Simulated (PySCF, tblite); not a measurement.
# CH₂ClMgO₂+, an ion with solvent molecules: infrared bands, interaction energy, NMR shifts and K edges, part 3 of 3

tblite 0.8.0 and PySCF 2.14.0. Atoms count from 0, parts from 1.

## 7. K-edge absorption: BHandHLYP/def2-SVPD+aug-pcX-1+pcseg-1

Job settings and geometry (Å):

```
{"job": {"kind": "xas", "xc": "BHandHLYP", "basis": {"default": "aug-pcX-1", "H": "pcseg-1", "Cl": "def2-SVPD", "Mg": "def2-SVPD"}}, "charge": 1, "multiplicity": 1, "parts": [{"atoms": "0-1", "charge": 1, "multiplicity": 1}, {"atoms": "2-6", "charge": 0, "multiplicity": 1}]}
Mg     0.092274     0.496308     0.635221
Cl    -0.308694    -0.711165    -1.110341
O      0.234000     2.898365     3.982308
C      0.862319     2.175057     3.140098
O      0.325558     1.586157     2.192488
H     -0.726336     2.946389     3.807832
H      1.946894     2.119180     3.335819
```

Level: core-valence-separated TDA BHandHLYP/aug-pcX-1 H:pcseg-1 Cl:def2-SVPD Mg:def2-SVPD, K edges, non-relativistic, gas phase.

The log of the run:

```text
coarse grid: 7752 points
cycle   1  E = -849.3812863178  dE =  9.509e-01  |g| = 8.025e-01  |ddm| = 3.265e+00
cycle   2  E = -849.3697565044  dE =  1.153e-02  |g| = 9.152e-01  |ddm| = 1.502e+00
cycle   3  E = -849.5133893881  dE = -1.436e-01  |g| = 7.628e-02  |ddm| = 6.471e-01
cycle   4  E = -849.5141896513  dE = -8.003e-04  |g| = 4.738e-02  |ddm| = 1.135e-01
cycle   5  E = -849.5146008447  dE = -4.112e-04  |g| = 1.019e-02  |ddm| = 3.814e-02
cycle   6  E = -849.5146186912  dE = -1.785e-05  |g| = 2.699e-03  |ddm| = 1.051e-02
cycle   7  E = -849.5146203873  dE = -1.696e-06  |g| = 4.742e-04  |ddm| = 4.384e-03
final grid: 67648 points
cycle   8  E = -849.5776364721  dE = -4.770e-05  |g| = 2.104e-03  |ddm| = 1.840e-02
cycle   9  E = -849.5776367016  dE = -2.295e-07  |g| = 1.256e-03  |ddm| = 3.058e-03
cycle  10  E = -849.5776369740  dE = -2.724e-07  |g| = 5.545e-04  |ddm| = 1.631e-03
cycle  11  E = -849.5776370218  dE = -4.783e-08  |g| = 1.719e-04  |ddm| = 3.832e-04
cycle  12  E = -849.5776370277  dE = -5.903e-09  |g| = 2.243e-05  |ddm| = 1.745e-04
cycle  13  E = -849.5776370278  dE = -1.526e-10  |g| = 1.586e-05  |ddm| = 3.448e-05
converged SCF energy = -849.5776370278

C K edge
   eV          f      from atoms
  284.847   0.09602   C3
  290.742   0.00974   C3
  291.705   0.01684   C3
  292.299   0.01310   C3
  292.892   0.00066   C3
  293.300   0.00728   C3
  293.932   0.00285   C3
  294.451   0.01163   C3

O K edge
   eV          f      from atoms
  530.771   0.03183   O4
  531.984   0.02775   O2
  533.252   0.00438   O4
  534.668   0.02698   O2
  535.143   0.01209   O4
  535.412   0.00759   O4
  536.072   0.00317   O2
  536.311   0.00109   O4
  537.333   0.01349   O4
  537.536   0.00713   O4
  537.640   0.00097   O2
  537.928   0.00126   O2

== part 2 alone, relaxed ==
coarse grid: 4504 points
cycle   1  E = -189.4927335139  dE =  5.127e-01  |g| = 8.328e-01  |ddm| = 1.923e+00
cycle   2  E = -189.3913734506  dE =  1.014e-01  |g| = 1.160e+00  |ddm| = 9.811e-01
cycle   3  E = -189.6179944699  dE = -2.266e-01  |g| = 1.360e-01  |ddm| = 6.110e-01
cycle   4  E = -189.6207376410  dE = -2.743e-03  |g| = 5.541e-02  |ddm| = 9.380e-02
cycle   5  E = -189.6212562979  dE = -5.187e-04  |g| = 5.731e-03  |ddm| = 3.328e-02
cycle   6  E = -189.6212669339  dE = -1.064e-05  |g| = 1.508e-03  |ddm| = 6.242e-03
cycle   7  E = -189.6212681630  dE = -1.229e-06  |g| = 3.772e-04  |ddm| = 2.724e-03
final grid: 44368 points
cycle   8  E = -189.6446349132  dE = -4.464e-05  |g| = 2.049e-03  |ddm| = 8.120e-03
cycle   9  E = -189.6446347807  dE =  1.325e-07  |g| = 1.876e-03  |ddm| = 1.753e-03
cycle  10  E = -189.6446353225  dE = -5.418e-07  |g| = 6.163e-04  |ddm| = 1.208e-03
cycle  11  E = -189.6446353874  dE = -6.491e-08  |g| = 1.366e-04  |ddm| = 3.527e-04
cycle  12  E = -189.6446353911  dE = -3.679e-09  |g| = 2.684e-05  |ddm| = 8.097e-05
cycle  13  E = -189.6446353913  dE = -2.159e-10  |g| = 1.871e-05  |ddm| = 2.825e-05
converged SCF energy = -189.6446353913

C K edge
   eV          f      from atoms
  284.960   0.08712   C1
  289.703   0.02610   C1
  290.045   0.00278   C1
  291.285   0.00585   C1
  291.408   0.00214   C1
  292.372   0.00402   C1
  293.138   0.01933   C1
  293.640   0.01094   C1

O K edge
   eV          f      from atoms
  529.427   0.04633   O2
  533.033   0.02124   O0
  533.482   0.02573   O0
  533.583   0.00488   O2
  534.362   0.00124   O2
  534.784   0.00373   O2
  535.172   0.00060   O2
  535.793   0.00516   O0
  536.258   0.01398   O2
  536.466   0.01819   O0
  536.659   0.00272   O0
  536.841   0.00179   O2
```

Run time: 13 s. Hardware: 1 thread of Arm Neoverse N1, shared host; peak memory 0.63 GiB.

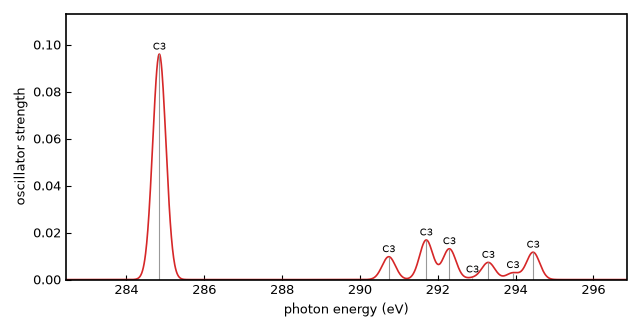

The C K edge. Lines are broadened to a width of 0.40 eV (Gaussian).

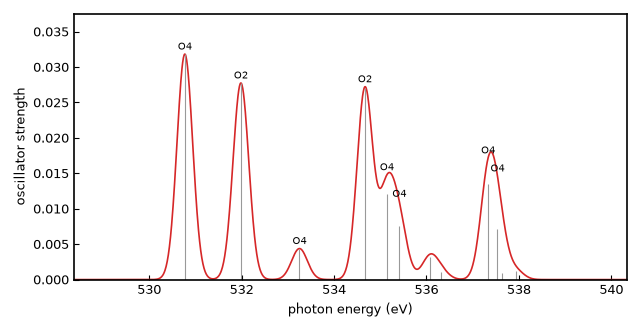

The O K edge. Lines are broadened to a width of 0.40 eV (Gaussian).

## 8. Infrared spectrum: PBE0-D3(BJ)/def2-SVP

Job settings and geometry (Å):

```
{"job": {"kind": "irdft", "xc": "PBE0", "basis": "def2-SVP", "disp": "d3bj", "grid": 2}, "charge": 1, "multiplicity": 1, "parts": [{"atoms": "0-1", "charge": 1, "multiplicity": 1}, {"atoms": "2-6", "charge": 0, "multiplicity": 1}]}
Mg     0.092274     0.496308     0.635221
Cl    -0.308694    -0.711165    -1.110341
O      0.234000     2.898365     3.982308
C      0.862319     2.175057     3.140098
O      0.325558     1.586157     2.192488
H     -0.726336     2.946389     3.807832
H      1.946894     2.119180     3.335819
```

Level: PBE0-D3(BJ)/def2-SVP harmonic vibrations by differences of gradients, gas phase.

The log of the run:

```text
coarse grid: 7752 points
cycle   1  E = -848.8470817725  dE =  9.227e-01  |g| = 8.135e-01  |ddm| = 2.923e+00
cycle   2  E = -848.6972708297  dE =  1.498e-01  |g| = 1.216e+00  |ddm| = 1.597e+00
cycle   3  E = -848.9881280865  dE = -2.909e-01  |g| = 9.388e-02  |ddm| = 9.119e-01
cycle   4  E = -848.9890782882  dE = -9.502e-04  |g| = 6.772e-02  |ddm| = 1.257e-01
cycle   5  E = -848.9899746954  dE = -8.964e-04  |g| = 1.094e-02  |ddm| = 5.001e-02
cycle   6  E = -848.9899971611  dE = -2.247e-05  |g| = 3.697e-03  |ddm| = 1.364e-02
cycle   7  E = -848.9900008455  dE = -3.684e-06  |g| = 3.609e-04  |ddm| = 4.877e-03
final grid: 67648 points
cycle   8  E = -849.0884088220  dE = -1.127e-05  |g| = 8.382e-03  |ddm| = 1.583e-02
cycle   9  E = -849.0883919727  dE =  1.685e-05  |g| = 1.270e-02  |ddm| = 1.301e-02
cycle  10  E = -849.0884215133  dE = -2.954e-05  |g| = 8.061e-04  |ddm| = 7.998e-03
cycle  11  E = -849.0884216329  dE = -1.196e-07  |g| = 2.089e-04  |ddm| = 6.495e-04
cycle  12  E = -849.0884216405  dE = -7.539e-09  |g| = 4.064e-05  |ddm| = 1.515e-04
cycle  13  E = -849.0884216409  dE = -4.297e-10  |g| = 1.484e-05  |ddm| = 7.430e-05
converged SCF energy = -849.0884216409

mode    cm-1     km/mol
  1      44.2     18.65
  2      54.7     23.42
  3     146.6     41.54
  4     174.9     38.78
  5     283.4      0.66
  6     591.3     56.89
  7     698.1    178.43
  8     779.4    190.87
  9    1099.0      3.48
 10    1200.2     94.90
 11    1409.2     29.72
 12    1460.8     68.53
 13    1781.1    870.11
 14    3177.1      1.55
 15    3721.5    208.23
```

Run time: 4.2 min. Hardware: 1 thread of Arm Neoverse N1, shared host; peak memory 0.47 GiB.

The strongest bands and the atoms that carry them:

```
cm⁻¹  km/mol                                atoms
 698   178.4  O4 30 %, Mg0 21 %, C3 20 %, H5 19 %
 779   190.9            H5 73 %, O2 12 %, C3 10 %
1200    94.9                     H5 57 %, O2 27 %
1461    68.5            C3 45 %, O2 25 %, O4 17 %
1781   870.1                     C3 66 %, O4 25 %
3722   208.2                              H5 94 %
```

Strongest bands of the parts alone (cm⁻¹, km/mol): part 1: 536 (46); part 2: 712 (153), 1178 (221), 1909 (351).

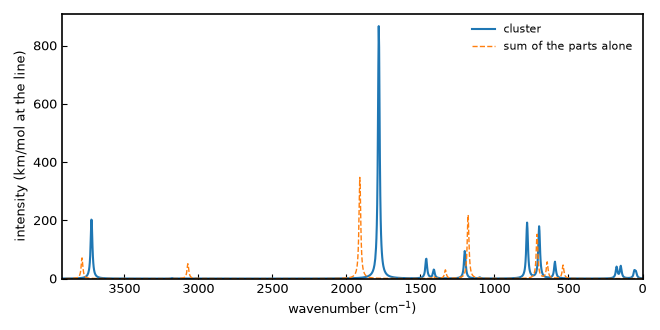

Infrared spectrum, unscaled, lines 14 cm⁻¹ wide, with the parts alone dashed.

On forming the cluster at 298.15 K and 1 atm (harmonic, kcal/mol): zero-point energy +1.39, all enthalpy terms beyond the electronic energy +1.37, −TΔS +9.54.

## 9. Nuclear shieldings: KT3/6-31G* in cyclohexane

Job settings and geometry (Å):

```
{"job": {"kind": "nmr", "xc": "KT3", "basis": "6-31G*", "pop": false, "solvent": "cyclohexane"}, "charge": 1, "multiplicity": 1, "parts": [{"atoms": "0-1", "charge": 1, "multiplicity": 1}, {"atoms": "2-6", "charge": 0, "multiplicity": 1}]}
Mg     0.092274     0.496308     0.635221
Cl    -0.308694    -0.711165    -1.110341
O      0.234000     2.898365     3.982308
C      0.862319     2.175057     3.140098
O      0.325558     1.586157     2.192488
H     -0.726336     2.946389     3.807832
H      1.946894     2.119180     3.335819
```

With the program's defaults for keys left out, this is: GIAO KT3/6-31G* NMR shielding, non-relativistic, IEF-PCM cyclohexane.

The log of the run:

```text
coarse grid: 7752 points
cycle   1  E = -857.2886016489  dE =  9.217e-01  |g| = 9.742e-01  |ddm| = 2.681e+00
cycle   2  E = -856.7236751414  dE =  5.649e-01  |g| = 1.868e+00  |ddm| = 2.207e+00
cycle   3  E = -857.4799845044  dE = -7.563e-01  |g| = 2.561e-01  |ddm| = 1.505e+00
cycle   4  E = -857.4905232802  dE = -1.054e-02  |g| = 1.310e-01  |ddm| = 2.737e-01
cycle   5  E = -857.4938548949  dE = -3.332e-03  |g| = 2.627e-02  |ddm| = 1.013e-01
cycle   6  E = -857.4940188802  dE = -1.640e-04  |g| = 5.852e-03  |ddm| = 2.602e-02
cycle   7  E = -857.4940275028  dE = -8.623e-06  |g| = 1.755e-03  |ddm| = 8.504e-03
final grid: 67648 points
cycle   8  E = -857.3921054488  dE =  2.163e-06  |g| = 2.211e-02  |ddm| = 4.970e-02
cycle   9  E = -857.3918622032  dE =  2.432e-04  |g| = 3.993e-02  |ddm| = 5.521e-02
cycle  10  E = -857.3922126163  dE = -3.504e-04  |g| = 6.176e-03  |ddm| = 3.433e-02
cycle  11  E = -857.3922209478  dE = -8.332e-06  |g| = 1.135e-03  |ddm| = 5.255e-03
cycle  12  E = -857.3922212033  dE = -2.555e-07  |g| = 2.003e-04  |ddm| = 8.768e-04
cycle  13  E = -857.3922212155  dE = -1.220e-08  |g| = 5.862e-05  |ddm| = 3.379e-04
cycle  14  E = -857.3922212164  dE = -8.922e-10  |g| = 9.817e-06  |ddm| = 7.497e-05
converged SCF energy = -857.3922212164

GIAO shielding tensors (ppm)
atom      isotropic    diamagn.    paramagn.     s11        s22        s33       span
  0 Mg     595.792     711.305    -115.513    538.313    542.614    706.448    168.135
  1 Cl    1100.810    1148.100     -47.291   1075.427   1076.479   1150.523     75.095
  2 O      112.261     387.980    -275.719    -50.046    166.991    219.837    269.883
  3 C       41.839     252.060    -210.221    -14.169     35.370    104.315    118.484
  4 O       89.964     399.173    -309.209    -60.627     49.181    281.337    341.964
  5 H       24.048      27.657      -3.609     20.735     21.597     29.813      9.078
  6 H       23.919      25.059      -1.140     20.207     24.019     27.530      7.323

== part 1 alone, relaxed ==
coarse grid: 3248 points
cycle   1  E = -664.9696181396  dE =  3.199e-01  |g| = 3.624e-01  |ddm| = 1.610e+00
cycle   2  E = -664.6026546675  dE =  3.670e-01  |g| = 1.003e+00  |ddm| = 2.071e+00
cycle   3  E = -665.0289002826  dE = -4.262e-01  |g| = 1.883e-02  |ddm| = 1.481e+00
cycle   4  E = -665.0289574143  dE = -5.713e-05  |g| = 1.073e-02  |ddm| = 4.499e-02
cycle   5  E = -665.0290115086  dE = -5.409e-05  |g| = 2.195e-03  |ddm| = 2.203e-02
cycle   6  E = -665.0290130642  dE = -1.556e-06  |g| = 2.120e-04  |ddm| = 3.118e-03
final grid: 23280 points
cycle   7  E = -664.9782597921  dE =  1.564e-05  |g| = 1.096e-02  |ddm| = 3.245e-02
cycle   8  E = -664.9781763499  dE =  8.344e-05  |g| = 1.791e-02  |ddm| = 4.400e-02
cycle   9  E = -664.9783032930  dE = -1.269e-04  |g| = 6.907e-04  |ddm| = 2.935e-02
cycle  10  E = -664.9783034854  dE = -1.925e-07  |g| = 1.242e-04  |ddm| = 1.257e-03
cycle  11  E = -664.9783034926  dE = -7.112e-09  |g| = 2.487e-06  |ddm| = 2.239e-04
cycle  12  E = -664.9783034926  dE = -2.387e-12  |g| = 7.924e-07  |ddm| = 6.141e-06
converged SCF energy = -664.9783034926

GIAO shielding tensors (ppm)
atom      isotropic    diamagn.    paramagn.     s11        s22        s33       span
  0 Mg     644.482     705.776     -61.295    613.217    613.238    706.990     93.773
  1 Cl    1035.129    1146.318    -111.189    976.863    977.034   1151.490    174.627

== part 2 alone, relaxed ==
coarse grid: 4504 points
cycle   1  E = -192.1982053620  dE =  5.492e-01  |g| = 9.826e-01  |ddm| = 2.210e+00
cycle   2  E = -191.5103691143  dE =  6.878e-01  |g| = 2.031e+00  |ddm| = 2.448e+00
cycle   3  E = -192.3356936254  dE = -8.253e-01  |g| = 4.816e-01  |ddm| = 2.028e+00
cycle   4  E = -192.3815307276  dE = -4.584e-02  |g| = 1.222e-01  |ddm| = 4.311e-01
cycle   5  E = -192.3842196842  dE = -2.689e-03  |g| = 3.509e-02  |ddm| = 1.056e-01
cycle   6  E = -192.3845199420  dE = -3.003e-04  |g| = 5.829e-03  |ddm| = 3.538e-02
cycle   7  E = -192.3845280305  dE = -8.088e-06  |g| = 7.738e-04  |ddm| = 5.551e-03
final grid: 44368 points
cycle   8  E = -192.3342823808  dE = -1.460e-05  |g| = 1.704e-02  |ddm| = 3.173e-02
cycle   9  E = -192.3340991517  dE =  1.832e-04  |g| = 3.503e-02  |ddm| = 3.524e-02
cycle  10  E = -192.3343286566  dE = -2.295e-04  |g| = 6.259e-03  |ddm| = 2.606e-02
cycle  11  E = -192.3343365097  dE = -7.853e-06  |g| = 9.055e-04  |ddm| = 4.731e-03
cycle  12  E = -192.3343366914  dE = -1.817e-07  |g| = 9.668e-05  |ddm| = 7.592e-04
cycle  13  E = -192.3343366939  dE = -2.434e-09  |g| = 7.505e-06  |ddm| = 1.126e-04
cycle  14  E = -192.3343366939  dE = -1.171e-11  |g| = 1.680e-06  |ddm| = 5.690e-06
converged SCF energy = -192.3343366939

GIAO shielding tensors (ppm)
atom      isotropic    diamagn.    paramagn.     s11        s22        s33       span
  0 O      137.980     396.012    -258.031     -5.369    171.203    248.107    253.475
  1 C       54.219     250.179    -195.960    -30.881     94.474     99.063    129.944
  2 O      -26.985     397.726    -424.711   -220.717   -132.869    272.632    493.349
  3 H       26.780      29.095      -2.315     22.127     25.402     32.811     10.685
  4 H       24.489      27.324      -2.835     21.238     24.154     28.077      6.839
```

Run time: 8.6 s. Hardware: 1 thread of Arm Neoverse N1, shared host; peak memory 0.41 GiB.

In short: σ C3 41.8, Mg0 596, Cl1 1101, O4 90.0, H6 23.92, H5 24.05 ppm.

## 10. Comparing the runs: NMR shifts

Isotropic shieldings (ppm), with basis size and wall time:

```
                      run    C3     H5     H6  Mg0   Cl1    O4     O2  functions   time
            PBE0/pcSseg-1   5.8  22.63  23.16  553  1079  59.9   81.1        101   15 s
KT3/6-31G* in cyclohexane  41.8  24.05  23.92  596  1101  90.0  112.3         82  8.6 s
```

## 11. Outcome

The summary covers parts 1 to 3.

| quantity | value |
| --- | --- |
| binding energy (GFN2-xTB) | -60.99 kcal/mol (rough: tight binding is poor for bare ions) |
| strongest single infrared mode (GFN2-xTB) | 1653 cm⁻¹ |
| point group | Cs |
| rotational constants (main isotopes) | 60.74, 0.86, 0.84 GHz |
| interaction energy, counterpoise (PBE0-D3(BJ)/def2-TZVP) | -64.16 kcal/mol |
| superposition error | 0.82 kcal/mol |
| binding energy (with deformation) | -60.40 kcal/mol |
| ΔG of binding, 298 K, 1 atm (xTB thermal terms) | -50.8 kcal/mol |
| 13C shifts against TMS (PBE0/pcSseg-1) | 178.6 ppm |
| 1H shifts against TMS (PBE0/pcSseg-1) | 8.64, 8.10 ppm |
| 35Cl shifts against HCl (PBE0/pcSseg-1) | -136 ppm |
| 17O shifts against H2O (PBE0/pcSseg-1) | 274.7, 253.4 ppm |
| shieldings of Mg (PBE0/pcSseg-1) | Mg0 552.8 ppm |
| largest proton shift on binding | H5, +2.84 ppm |
| C K edge | first line 284.85 eV, strongest 284.85 eV (f = 0.096) |
| O K edge | first line 530.77 eV, strongest 530.77 eV (f = 0.032) |
| strongest single infrared mode (PBE0-D3(BJ)/def2-SVP) | 1781 cm⁻¹ |
| range of the shielding of Mg0 | 553 to 596 ppm |

**Reading.** On relaxing, metal atoms bound new neighbours (Mg0–O4). In the structure that the search hands on, at its xTB geometry, the leading contact, judged by the atoms' radii, is Mg0···O4 (bond, 1.86 Å). A later relaxation moves these distances. No mode is imaginary at GFN2-xTB; the softest lies at 36 cm⁻¹. Over 13 steps the energy fell by 0.131 eV; of the close pairs, Mg0–Cl1 changed most, 2.073 to 2.160 Å. Of the attraction, electrostatic 60 %, orbital 39 %, dispersion 1 %; Pauli repulsion takes back 24.53 kcal/mol. With harmonic xTB thermal terms the free energy of binding in the gas phase is about -50.8 kcal/mol; soft modes make that rough. On binding (GIAO PBE0/pcSseg-1 NMR shielding, non-relativistic, gas phase), H5 moves most among the protons, 2.84 ppm downfield. Absolute edge energies from this method are off by several eV; spacings are better. No mode is imaginary at PBE0-D3(BJ)/def2-SVP; the softest lies at 44 cm⁻¹.
